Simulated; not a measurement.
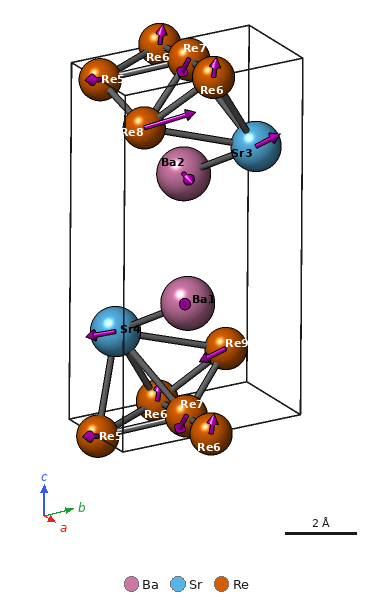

This is a relaxation of crystalline Ba₂Sr₂Re₅ (a generated structure, set up in P1) (coarse preliminary run). The starting structure is drawn; purple arrows show the displacements (the part carried along by the change of the cell is left out), magnified 50 times.

A ball-and-stick model of the cell of the calculation, seen slightly off an axis.

The calculation used DFT PBE, scalar-relativistic, plane waves, PAW. (plane-wave cutoff 420 eV; k-point mesh 4 × 4 × 2; occupations gaussian; smearing width 0.1 eV; no spin polarisation; cell and atoms relaxed; force threshold 0.04 eV/Å; at most 70 steps)

Which element moves most?

Answer. Rhenium: up to 0.032 Å, against 0.019 Å for strontium.

Describe the change and its energy.

Answer. Re8 moves most relative to the cell: 0.032 Å roughly along +b. Largest moves by element: Re 0.032 Å, Sr 0.019 Å, Ba 0.015 Å. The volume changes by +0.3 %, with a 5.219 → 5.196 Å (−0.5 %), b 5.307 → 5.321 Å (+0.3 %), c 10.329 → 10.365 Å (+0.3 %), β 88.7° → 88.9°, γ 61.9° → 62.1°. Among the contacts that change: Re5–Re9 3.015 → 2.987 Å, Re6–Re7 2.630 → 2.605 Å, Re6–Re9 2.715 → 2.694 Å, Re5–Re6 2.675 → 2.695 Å. The space group stays P1 (No. 1). Over 2 accepted moves (3 points after the start) the energy falls by 0.9 meV per atom. Largest force component: 0.14 eV/Å at the start, 0.028 eV/Å at the end. Pressure: −0.02 GPa at the start and −0.06 GPa at the end. The SCF was repeated once at an unchanged geometry on a basis and grid sized afresh for the cell, which shifted the energy by less than 0.05 meV per atom at most. The run took 66 s on 1 thread of INTEL(R) XEON(R) PLATINUM 8581C CPU @ 2.10GHz (Emerald Rapids) (shared host), peak memory 0.63 GiB.
